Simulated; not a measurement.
# ClFGeH$_{3}$NO: what the fields show

Input file:

```
crystal:
  periodic: [false, false, false]
  atoms:
    - {symbol: N, position_ang: [-1.010254, 0.861159, 0.576138]}
    - {symbol: Ge, position_ang: [0.083836, -0.236758, -0.322080]}
    - {symbol: O, position_ang: [0.774062, -1.365118, 0.816007]}
    - {symbol: F, position_ang: [-0.881260, -1.043063, -1.496292]}
    - {symbol: Cl, position_ang: [1.676578, 0.629414, -1.465344]}
    - {symbol: H, position_ang: [-0.580465, 1.371853, 1.333689]}
    - {symbol: H, position_ang: [-1.564511, 1.479495, 0.001927]}
    - {symbol: H, position_ang: [1.594118, -1.753984, 0.500255]}
basis:
  gaussian: {orbitals: def2-TZVPP}
hamiltonian: {xc: pbe0, dispersion: d4}
output: {orbitals: {seedname: orbitals}}
```

Command:

```sh
dft run in.yaml --threads 4 --pin off --events-out ev --progress --plain --max-ram 10444MiB
```

Geometry: PBE0-D4/def2-TZVP.

Theory: RKS PBE0-D4/def2-TZVPP.

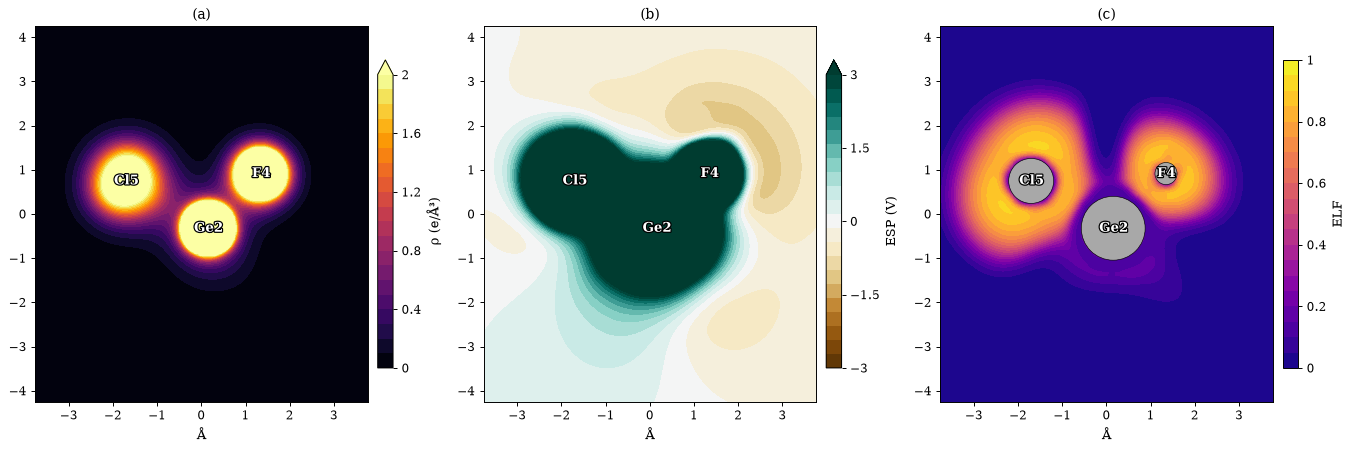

Figure 1. (a) electron density; (b) molecular electrostatic potential; (c) ELF on the plane of atoms F4, Ge2 and Cl5. Grey discs cover the atomic cores in the ELF map.

**Interpret the plot.**

Atoms in the plane: Ge, F and Cl. Ge–F (1.72 Å): ρ at the midpoint is about 1 e/Å³; the ELF peaks at about 0.80 in the valence shell of F, 0.5 Å from its nucleus, and is about 0.25 at the midpoint. Ge–Cl (2.14 Å): ρ is about 0.8 e/Å³ halfway; the ELF peaks at about 0.85 in the valence shell of Cl, 0.9 Å from its nucleus, and is about 0.70 at the midpoint. The ELF also peaks beside Cl5 and F4, away from the bonds: lone-pair regions. In this plane, outside the dense part of the molecule, the potential is most negative (−1.2 V) near F4.

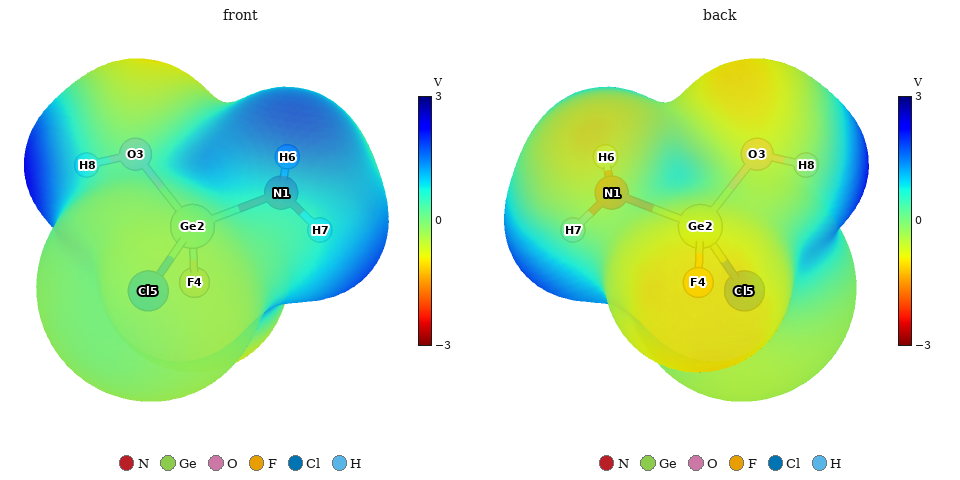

Figure 2. The molecular electrostatic potential painted on the density surface at 0.001 e/bohr³, seen from the front and from behind; red is negative and blue positive.

**Which sites attract a positive test charge, and which a negative one?**

A positive charge is drawn to the negative regions and a negative charge to the positive ones. The most negative region (about −1.0 V, or −23 kcal/mol for a unit charge) lies over O3 and F4, the most positive (about +2.2 V, or +51 kcal/mol for a unit charge) over H8.

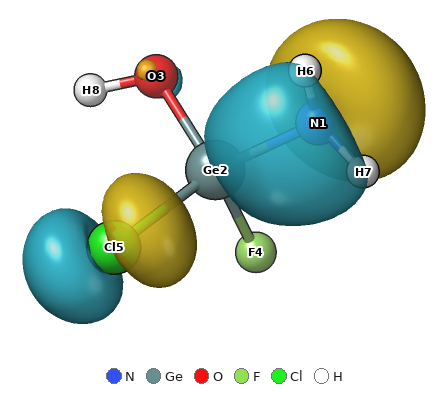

Figure 3. One frontier orbital at ±0.1 Å⁻³ᐟ² (yellow and cyan are the two phases), seen at a tilt.

**Which orbital is it: HOMO or LUMO?**

The HOMO, at −8.49 eV. By Hirshfeld shares it lies mainly on N1 (about 65 %), Cl5 (about 15 %) and Ge2 (about 10 %); largely a lone pair of N1.

The PBE0-D4/def2-TZVPP single point behind this (8 atoms in its input) took 3.4 s of wall time on 4 threads of Arm Neoverse V1. The host was shared, so the time is rough. The program was a development build.
